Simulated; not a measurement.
## Nudged elastic band of CH7BFP (part 1 of 2)

- system: CH7BFP
- method: RKS BLYP-D4/6-31G*

The run did not end well. It belongs to a series of runs on one base structure; here: band between the two ends.

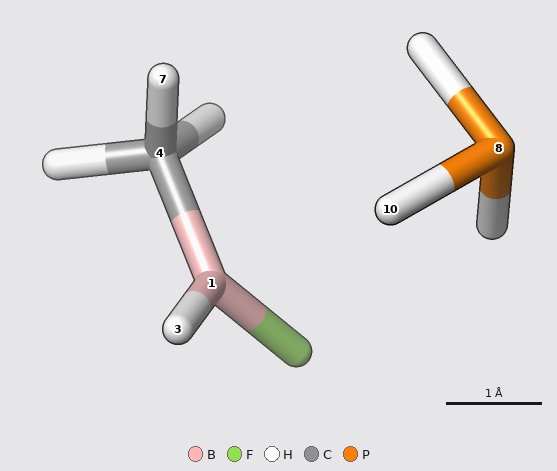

Fig. 1: The structure as given in the input (stick view, seen at a tilt; atoms are numbered from 1 in the order of the input).

Input file:
```yaml
crystal:
  periodic: [false, false, false]
  atoms:
    - { symbol: B, position_ang: [-0.123258, 0.405902, 0.119027] }
    - { symbol: F, position_ang: [-0.245226, 0.537324, 1.451727] }
    - { symbol: H, position_ang: [0.992187, 0.536162, -0.323216] }
    - { symbol: C, position_ang: [-1.383342, 0.14793, -0.780246] }
    - { symbol: H, position_ang: [-2.301729, -0.073248, -0.21284] }
    - { symbol: H, position_ang: [-1.571851, 1.045512, -1.402569] }
    - { symbol: H, position_ang: [-1.195682, -0.670514, -1.498299] }
    - { symbol: P, position_ang: [0.521383, -3.155019, 0.907387] }
    - { symbol: H, position_ang: [-0.586929, -3.038077, -0.001814] }
    - { symbol: H, position_ang: [1.318695, -2.213068, 0.168385] }
    - { symbol: H, position_ang: [0.006652, -2.138304, 1.779157] }
basis:
  gaussian: { orbitals: "6-31G*" }
hamiltonian:
  xc: blyp
  dispersion: d4
neb:
  order_check: false
  images: 7
  f_tol: 0.05
  max_iterations: 60
  optimiser: lbfgs
  climbing: immediate
  final_atoms:
    - { symbol: B, position_ang: [0.04691874, -0.50752848, -0.23755852] }
    - { symbol: F, position_ang: [-0.35775062, 0.25356273, 2.01074745] }
    - { symbol: H, position_ang: [1.03109513, 0.17127098, -0.34890489] }
    - { symbol: C, position_ang: [-1.34296905, -0.0454201, -0.80626619] }
    - { symbol: H, position_ang: [-2.20854278, -0.64409683, -0.47751913] }
    - { symbol: H, position_ang: [-1.54387379, 1.01696967, -0.58762205] }
    - { symbol: H, position_ang: [-1.29283761, -0.12933529, -1.91183739] }
    - { symbol: P, position_ang: [0.30685298, -2.25911699, 0.54872606] }
    - { symbol: H, position_ang: [-0.58115523, -3.10032954, -0.18986418] }
    - { symbol: H, position_ang: [1.54122549, -2.70547071, -0.00988888] }
    - { symbol: H, position_ang: [-0.16806327, -0.66590545, 2.21668671] }
  initial_path:
    images:
      - { positions_ang: [[-0.123258, 0.405902, 0.119027], [-0.245226, 0.537324, 1.451727], [0.992187, 0.536162, -0.323216], [-1.383342, 0.14793, -0.780246], [-2.301729, -0.073248, -0.21284], [-1.571851, 1.045512, -1.402569], [-1.195682, -0.670514, -1.498299], [0.521383, -3.155019, 0.907387], [-0.586929, -3.038077, -0.001814], [1.318695, -2.213068, 0.168385], [0.006652, -2.138304, 1.779157]] }
      - { positions_ang: [[-0.09130214, 0.30386684, 0.09236211], [-0.18843819, 0.39886485, 1.50933349], [1.00489555, 0.40137072, -0.38457085], [-1.38001656, 0.11406378, -0.78674639], [-2.21091215, -0.28412718, -0.30779714], [-1.67224422, 1.00736861, -1.17729245], [-1.18508605, -0.48502638, -1.59703543], [0.41000145, -2.89221663, 0.85362989], [-0.61149356, -3.00705779, -0.04918483], [1.3447465, -2.29805591, 0.30215933], [0.01074938, -1.87445092, 1.75184129]] }
      - { positions_ang: [[-0.05934629, 0.20183167, 0.06569721], [-0.13165037, 0.26040569, 1.56693997], [1.0176041, 0.26657945, -0.4459257], [-1.37669111, 0.08019755, -0.79324677], [-2.1200953, -0.49500636, -0.40275429], [-1.77263744, 0.96922523, -0.95201591], [-1.17449011, -0.29953875, -1.69577187], [0.29861989, -2.62941425, 0.79987278], [-0.63605812, -2.97603857, -0.09655566], [1.370798, -2.38304382, 0.43593366], [0.01484676, -1.61059784, 1.72452557]] }
      - { positions_ang: [[-0.02739043, 0.09979651, 0.03903232], [-0.07486256, 0.12194654, 1.62454646], [1.03031264, 0.13178817, -0.50728055], [-1.37336567, 0.04633133, -0.79974716], [-2.02927846, -0.70588555, -0.49771143], [-1.87303067, 0.93108184, -0.72673936], [-1.16389416, -0.11405113, -1.7945083], [0.18723834, -2.36661188, 0.74611566], [-0.66062267, -2.94501936, -0.14392649], [1.39684951, -2.46803172, 0.56970799], [0.01894413, -1.34674475, 1.69720986]] }
      - { positions_ang: [[0.00456542, -0.00223866, 0.01236743], [-0.01807475, -0.01651261, 1.68215295], [1.04302119, -0.0030031, -0.56863539], [-1.37004023, 0.01246511, -0.80624754], [-1.93846161, -0.91676473, -0.59266858], [-1.97342389, 0.89293846, -0.50146281], [-1.15329822, 0.07143649, -1.89324473], [0.07585679, -2.10380951, 0.69235855], [-0.68518723, -2.91400015, -0.19129733], [1.42290101, -2.55301963, 0.70348232], [0.02304151, -1.08289167, 1.66989415]] }
      - { positions_ang: [[0.01515375, -0.12856111, -0.05011406], [-0.10299372, 0.05100622, 1.76430157], [1.04003968, 0.04056542, -0.51370277], [-1.36327243, -0.00200619, -0.80625221], [-2.0059819, -0.84859775, -0.56388122], [-1.86603636, 0.92394626, -0.52300262], [-1.18818307, 0.02124355, -1.8978929], [0.13360584, -2.14263638, 0.65645043], [-0.65917923, -2.9605825, -0.19093904], [1.45248213, -2.5911324, 0.52513952], [-0.02473468, -0.97864512, 1.80659229]] }
      - { positions_ang: [[0.02574208, -0.25488357, -0.11259555], [-0.18791269, 0.11852506, 1.8464502], [1.03705816, 0.08413394, -0.45877014], [-1.35650464, -0.01647749, -0.80625687], [-2.07350219, -0.78043078, -0.53509385], [-1.75864884, 0.95495406, -0.54454243], [-1.22306791, -0.0289494, -1.90254106], [0.19135489, -2.18146325, 0.62054231], [-0.63317123, -3.00716485, -0.19058075], [1.48206325, -2.62924517, 0.34679672], [-0.07251088, -0.87439856, 1.94329043]] }
      - { positions_ang: [[0.03633041, -0.38120602, -0.17507704], [-0.27283165, 0.1860439, 1.92859882], [1.03407665, 0.12770246, -0.40383752], [-1.34973684, -0.03094879, -0.80626153], [-2.14102248, -0.71226381, -0.50630649], [-1.65126131, 0.98596186, -0.56608224], [-1.25795276, -0.07914234, -1.90718922], [0.24910393, -2.22029012, 0.58463418], [-0.60716323, -3.0537472, -0.19022246], [1.51164437, -2.66735794, 0.16845392], [-0.12028708, -0.770152, 2.07998857]] }
      - { positions_ang: [[0.04691874, -0.50752848, -0.23755852], [-0.35775062, 0.25356273, 2.01074745], [1.03109513, 0.17127098, -0.34890489], [-1.34296905, -0.0454201, -0.80626619], [-2.20854278, -0.64409683, -0.47751913], [-1.54387379, 1.01696967, -0.58762205], [-1.29283761, -0.12933529, -1.91183739], [0.30685298, -2.25911699, 0.54872606], [-0.58115523, -3.10032954, -0.18986418], [1.54122549, -2.70547071, -0.00988888], [-0.16806327, -0.66590545, 2.21668671]] }
```

Run on 1 thread of Arm Neoverse V1, 24 GiB of memory available, shared host.

Command:
```bash
dft run input.yaml --threads 1 --pin off --max-ram 2048MiB --backend cpu --events-out ev --progress --plain --runs-dir out
```

Log:
```
Engine: dft, aarch64-unknown-linux-gnu
Functional definition: BLYP
  parameter beta = 0.0042
  parameter a = 0.04918
  parameter b = 0.132
  parameter c = 0.2533
  parameter d = 0.349
  exchange = b88_x(beta = beta)
  correlation = lyp_c(a = a, b = b, c = c, d = d)
966 factors; their error is unknown
mean field evaluation 1: about -13825.3367 eV, gradient 5.3e1 eV
mean field evaluation 2: about -13819.6508 eV, gradient 7.0e1 eV
mean field evaluation 4: about -13831.6657 eV, gradient 5.5e0 eV
mean field evaluation 8: about -13831.7227 eV, gradient 4.0e-2 eV
mean field evaluation 16: about -13831.6667 eV, gradient 8.0e-5 eV
mean field -13831.66674164 eV, -508.3043773148 hartree, gradient 1.4e-5 eV, S^2 0.000000; 0 other end points of the search recorded, 0 dependent functions left out
the calculation of the forces begins
reference -13831.66705628 eV, -508.3043888778 hartree; 21, 21 occupied and 57, 57 virtual orbitals, 966 factors
966 factors; their error is unknown
mean field evaluation 32: about -13830.0196 eV, gradient 1.4e-3 eV
mean field -13830.01962586 eV, -508.2438469263 hartree, gradient 2.4e-5 eV, S^2 0.000000; 0 other end points of the search recorded, 0 dependent functions left out
[... from here on the field's lines of each further geometry are left out, up to the last ...]
NEB iter   1: max|band force component| = 9.653e0 eV/Å  barrier→ = 3.8515 eV  barrier← = 2.2839 eV  CI = image 4  Δτ_max = 0.1517 Å  (247 SCF iters)
NEB iter   2: max|band force component| = 3.304e0 eV/Å  barrier→ = 3.0504 eV  barrier← = 1.4828 eV  CI = image 4  Δτ_max = 0.0657 Å  (209 SCF iters)
NEB iter   3: max|band force component| = 1.732e0 eV/Å  barrier→ = 2.5995 eV  barrier← = 1.0319 eV  CI = image 4  Δτ_max = 0.1088 Å  (207 SCF iters)
NEB iter   4: max|band force component| = 1.161e0 eV/Å  barrier→ = 2.1959 eV  barrier← = 0.6283 eV  CI = image 4  Δτ_max = 0.0958 Å  (204 SCF iters)
NEB iter   5: max|band force component| = 2.679e0 eV/Å  barrier→ = 2.0841 eV  barrier← = 0.5165 eV  CI = image 4  Δτ_max = 0.0392 Å  (200 SCF iters)
NEB iter   6: max|band force component| = 7.677e-1 eV/Å  barrier→ = 2.0241 eV  barrier← = 0.4565 eV  CI = image 4  Δτ_max = 0.0195 Å  (200 SCF iters)
NEB iter   7: max|band force component| = 8.127e-1 eV/Å  barrier→ = 1.9749 eV  barrier← = 0.4073 eV  CI = image 4  Δτ_max = 0.0126 Å  (204 SCF iters)
NEB iter   8: max|band force component| = 1.420e0 eV/Å  barrier→ = 1.9602 eV  barrier← = 0.3926 eV  CI = image 5  Δτ_max = 0.0216 Å  (196 SCF iters)
NEB iter   9: max|band force component| = 1.499e0 eV/Å  barrier→ = 1.9553 eV  barrier← = 0.3877 eV  CI = image 5  Δτ_max = 0.0224 Å  (185 SCF iters)
NEB iter  10: max|band force component| = 1.539e0 eV/Å  barrier→ = 1.9510 eV  barrier← = 0.3834 eV  CI = image 5  Δτ_max = 0.0228 Å  (189 SCF iters)
NEB iter  11: max|band force component| = 1.542e0 eV/Å  barrier→ = 1.9471 eV  barrier← = 0.3795 eV  CI = image 5  Δτ_max = 0.0227 Å  (188 SCF iters)
NEB iter  12: max|band force component| = 1.515e0 eV/Å  barrier→ = 1.9434 eV  barrier← = 0.3758 eV  CI = image 5  Δτ_max = 0.2000 Å  (178 SCF iters)
NEB iter  13: max|band force component| = 1.042e0 eV/Å  barrier→ = 1.9154 eV  barrier← = 0.3478 eV  CI = image 5  Δτ_max = 0.2000 Å  (208 SCF iters)
NEB iter  14: max|band force component| = 6.622e-1 eV/Å  barrier→ = 1.8893 eV  barrier← = 0.3217 eV  CI = image 5  Δτ_max = 0.2000 Å  (201 SCF iters)
NEB iter  15: max|band force component| = 6.928e-1 eV/Å  barrier→ = 1.8677 eV  barrier← = 0.3001 eV  CI = image 5  Δτ_max = 0.0149 Å  (200 SCF iters)
NEB iter  16: max|band force component| = 5.233e-1 eV/Å  barrier→ = 1.8677 eV  barrier← = 0.3001 eV  CI = image 5  Δτ_max = 0.0214 Å  (188 SCF iters)
NEB iter  17: max|band force component| = 5.102e-1 eV/Å  barrier→ = 1.8677 eV  barrier← = 0.3000 eV  CI = image 5  Δτ_max = 0.0511 Å  (184 SCF iters)
NEB iter  18: max|band force component| = 8.713e-1 eV/Å  barrier→ = 1.8658 eV  barrier← = 0.2982 eV  CI = image 5  Δτ_max = 0.0163 Å  (210 SCF iters)
NEB iter  19: max|band force component| = 3.872e-1 eV/Å  barrier→ = 1.8652 eV  barrier← = 0.2976 eV  CI = image 5  Δτ_max = 0.0134 Å  (187 SCF iters)
NEB iter  20: max|band force component| = 3.437e-1 eV/Å  barrier→ = 1.8641 eV  barrier← = 0.2965 eV  CI = image 5  Δτ_max = 0.0319 Å  (177 SCF iters)
NEB iter  21: max|band force component| = 5.608e-1 eV/Å  barrier→ = 1.8611 eV  barrier← = 0.2935 eV  CI = image 5  Δτ_max = 0.0117 Å  (201 SCF iters)
NEB iter  22: max|band force component| = 2.432e-1 eV/Å  barrier→ = 1.8606 eV  barrier← = 0.2930 eV  CI = image 5  Δτ_max = 0.0133 Å  (178 SCF iters)
NEB iter  23: max|band force component| = 3.028e-1 eV/Å  barrier→ = 1.8594 eV  barrier← = 0.2918 eV  CI = image 5  Δτ_max = 0.0058 Å  (179 SCF iters)
NEB iter  24: max|band force component| = 2.506e-1 eV/Å  barrier→ = 1.8590 eV  barrier← = 0.2914 eV  CI = image 5  Δτ_max = 0.0337 Å  (169 SCF iters)
NEB iter  25: max|band force component| = 4.103e-1 eV/Å  barrier→ = 1.8563 eV  barrier← = 0.2887 eV  CI = image 5  Δτ_max = 0.0086 Å  (201 SCF iters)
NEB iter  26: max|band force component| = 2.234e-1 eV/Å  barrier→ = 1.8559 eV  barrier← = 0.2883 eV  CI = image 5  Δτ_max = 0.0136 Å  (168 SCF iters)
NEB iter  27: max|band force component| = 3.118e-1 eV/Å  barrier→ = 1.8549 eV  barrier← = 0.2872 eV  CI = image 5  Δτ_max = 0.0062 Å  (178 SCF iters)
NEB iter  28: max|band force component| = 2.193e-1 eV/Å  barrier→ = 1.8545 eV  barrier← = 0.2869 eV  CI = image 5  Δτ_max = 0.0223 Å  (164 SCF iters)
NEB iter  29: max|band force component| = 3.426e-1 eV/Å  barrier→ = 1.8528 eV  barrier← = 0.2852 eV  CI = image 5  Δτ_max = 0.0067 Å  (186 SCF iters)
NEB iter  30: max|band force component| = 2.035e-1 eV/Å  barrier→ = 1.8525 eV  barrier← = 0.2849 eV  CI = image 5  Δτ_max = 0.0144 Å  (165 SCF iters)
NEB iter  31: max|band force component| = 3.897e-1 eV/Å  barrier→ = 1.8515 eV  barrier← = 0.2838 eV  CI = image 5  Δτ_max = 0.0079 Å  (176 SCF iters)
NEB iter  32: max|band force component| = 2.117e-1 eV/Å  barrier→ = 1.8512 eV  barrier← = 0.2836 eV  CI = image 5  Δτ_max = 0.0187 Å  (162 SCF iters)
NEB iter  33: max|band force component| = 3.145e-1 eV/Å  barrier→ = 1.8500 eV  barrier← = 0.2824 eV  CI = image 5  Δτ_max = 0.0053 Å  (175 SCF iters)
NEB iter  34: max|band force component| = 2.214e-1 eV/Å  barrier→ = 1.8498 eV  barrier← = 0.2822 eV  CI = image 5  Δτ_max = 0.0171 Å  (163 SCF iters)
NEB iter  35: max|band force component| = 4.743e-1 eV/Å  barrier→ = 1.8487 eV  barrier← = 0.2811 eV  CI = image 5  Δτ_max = 0.0095 Å  (174 SCF iters)
NEB iter  36: max|band force component| = 2.282e-1 eV/Å  barrier→ = 1.8484 eV  barrier← = 0.2808 eV  CI = image 5  Δτ_max = 0.0168 Å  (159 SCF iters)
NEB iter  37: max|band force component| = 2.921e-1 eV/Å  barrier→ = 1.8476 eV  barrier← = 0.2800 eV  CI = image 5  Δτ_max = 0.0049 Å  (167 SCF iters)
NEB iter  38: max|band force component| = 2.347e-1 eV/Å  barrier→ = 1.8474 eV  barrier← = 0.2798 eV  CI = image 5  Δτ_max = 0.0213 Å  (163 SCF iters)
NEB iter  39: max|band force component| = 5.564e-1 eV/Å  barrier→ = 1.8462 eV  barrier← = 0.2786 eV  CI = image 5  Δτ_max = 0.0109 Å  (175 SCF iters)
NEB iter  40: max|band force component| = 2.326e-1 eV/Å  barrier→ = 1.8460 eV  barrier← = 0.2784 eV  CI = image 5  Δτ_max = 0.0148 Å  (163 SCF iters)
NEB iter  41: max|band force component| = 2.937e-1 eV/Å  barrier→ = 1.8454 eV  barrier← = 0.2778 eV  CI = image 5  Δτ_max = 0.0048 Å  (166 SCF iters)
NEB iter  42: max|band force component| = 2.323e-1 eV/Å  barrier→ = 1.8452 eV  barrier← = 0.2776 eV  CI = image 5  Δτ_max = 0.0247 Å  (159 SCF iters)
NEB iter  43: max|band force component| = 6.296e-1 eV/Å  barrier→ = 1.8439 eV  barrier← = 0.2763 eV  CI = image 5  Δτ_max = 0.0121 Å  (179 SCF iters)
NEB iter  44: max|band force component| = 2.535e-1 eV/Å  barrier→ = 1.8437 eV  barrier← = 0.2761 eV  CI = image 5  Δτ_max = 0.0142 Å  (162 SCF iters)
NEB iter  45: max|band force component| = 3.415e-1 eV/Å  barrier→ = 1.8433 eV  barrier← = 0.2757 eV  CI = image 5  Δτ_max = 0.0054 Å  (167 SCF iters)
NEB iter  46: max|band force component| = 2.587e-1 eV/Å  barrier→ = 1.8431 eV  barrier← = 0.2755 eV  CI = image 5  Δτ_max = 0.0320 Å  (159 SCF iters)
NEB iter  47: max|band force component| = 7.626e-1 eV/Å  barrier→ = 1.8418 eV  barrier← = 0.2741 eV  CI = image 5  Δτ_max = 0.0145 Å  (178 SCF iters)
NEB iter  48: max|band force component| = 3.328e-1 eV/Å  barrier→ = 1.8416 eV  barrier← = 0.2739 eV  CI = image 5  Δτ_max = 0.0182 Å  (161 SCF iters)
NEB iter  49: max|band force component| = 4.893e-1 eV/Å  barrier→ = 1.8411 eV  barrier← = 0.2735 eV  CI = image 5  Δτ_max = 0.0081 Å  (165 SCF iters)
NEB iter  50: max|band force component| = 4.075e-1 eV/Å  barrier→ = 1.8410 eV  barrier← = 0.2733 eV  CI = image 5  Δτ_max = 0.0573 Å  (160 SCF iters)
NEB iter  51: max|band force component| = 1.247e0 eV/Å  barrier→ = 1.8396 eV  barrier← = 0.2720 eV  CI = image 5  Δτ_max = 0.0232 Å  (184 SCF iters)
NEB iter  52: max|band force component| = 5.648e-1 eV/Å  barrier→ = 1.8394 eV  barrier← = 0.2718 eV  CI = image 5  Δτ_max = 0.0329 Å  (161 SCF iters)
NEB iter  53: max|band force component| = 9.124e-1 eV/Å  barrier→ = 1.8390 eV  barrier← = 0.2714 eV  CI = image 5  Δτ_max = 0.0157 Å  (172 SCF iters)
NEB iter  54: max|band force component| = 7.318e-1 eV/Å  barrier→ = 1.8388 eV  barrier← = 0.2712 eV  CI = image 5  Δτ_max = 0.1036 Å  (163 SCF iters)
NEB iter  55: max|band force component| = 1.864e0 eV/Å  barrier→ = 1.8378 eV  barrier← = 0.2702 eV  CI = image 5  Δτ_max = 0.0334 Å  (189 SCF iters)
NEB iter  56: max|band force component| = 8.567e-1 eV/Å  barrier→ = 1.8375 eV  barrier← = 0.2699 eV  CI = image 5  Δτ_max = 0.0489 Å  (182 SCF iters)
NEB iter  57: max|band force component| = 1.064e0 eV/Å  barrier→ = 1.8371 eV  barrier← = 0.2695 eV  CI = image 5  Δτ_max = 0.0183 Å  (179 SCF iters)
NEB iter  58: max|band force component| = 8.432e-1 eV/Å  barrier→ = 1.8369 eV  barrier← = 0.2693 eV  CI = image 5  Δτ_max = 0.1065 Å  (171 SCF iters)
NEB iter  59: max|band force component| = 1.221e0 eV/Å  barrier→ = 1.8360 eV  barrier← = 0.2683 eV  CI = image 5  Δτ_max = 0.0198 Å  (189 SCF iters)
the calculation of the forces begins
reference -13829.87661962 eV, -508.2385915438 hartree; 21, 21 occupied and 57, 57 virtual orbitals, 966 factors
these checks for a lower state are left out or cut short: starts, cluster_reference, orbital_swaps, neighbouring_geometries, increment
966 factors; their error is unknown
mean field -13829.98923562 eV, -508.2427301058 hartree, gradient 5.0e-5 eV, S^2 0.000000; 0 other end points of the search recorded, 0 dependent functions left out
the calculation of the forces begins
reference -13829.98953215 eV, -508.2427410031 hartree; 21, 21 occupied and 57, 57 virtual orbitals, 966 factors
NEB iter  60: max|band force component| = 7.378e-1 eV/Å  barrier→ = 1.8357 eV  barrier← = 0.2681 eV  CI = image 5  Δτ_max = 0.0330 Å  (181 SCF iters)
```

The BLYP-D4/6-31G* path search behind this (11 atoms in its input) lasted 17 min of wall time on one thread of Arm Neoverse V1. The machine was shared with other jobs. The program was a development build.
